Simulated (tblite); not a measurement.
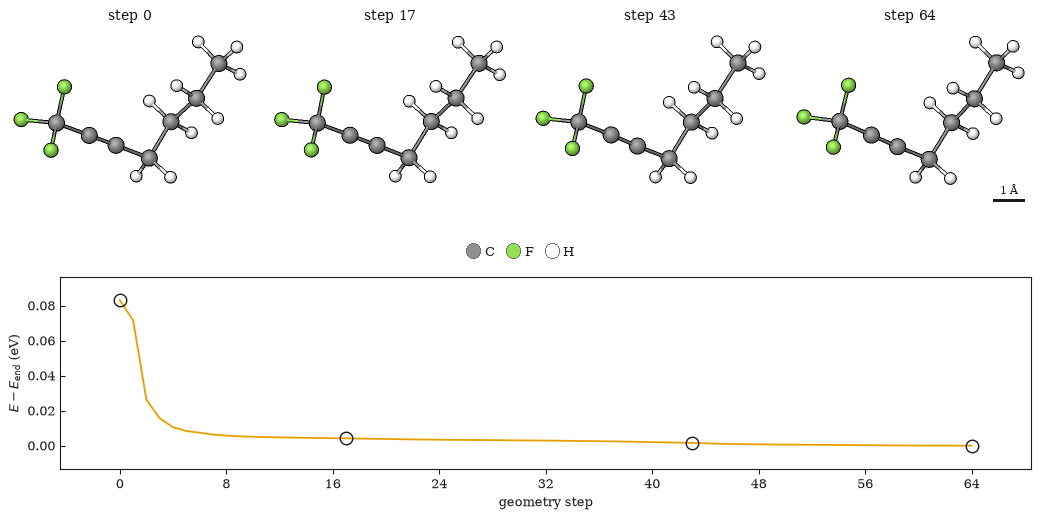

Frames of a relaxation of C7H9F3, marked on the history of the run. The picture is a ball-and-stick view, seen at a tilt.

Level of theory: tblite 0.8.0, GFN2-xTB geometry optimisation, gas phase. 

> What happens along the run?

Over 64 geometry steps the energy falls by 0.083 eV. The largest moves after the best rigid fit, 0.15 Å, are those of F and H atoms. Largest moves by element: F 0.15 Å, H 0.15 Å, C 0.13 Å. Among the contacts that change: C–C 1.475 → 1.440 Å, C–C 1.541 → 1.527 Å, C–C 1.463 → 1.450 Å, C–F 1.357 → 1.345 Å. Bond angles that change, for instance: C–C–H 111.0° → 108.6°, C–C–H 111.5° → 109.2°. The run took 0.41 s on 1 thread of Arm Neoverse V1, with other jobs on the host. From step 0 to 17: C and H atoms move most (0.04 Å), energy −0.079 eV. From step 17 to 43: an H atom moves most (0.08 Å), energy −0.003 eV. From step 43 to 64: an F atom moves most (0.09 Å), energy −0.002 eV.
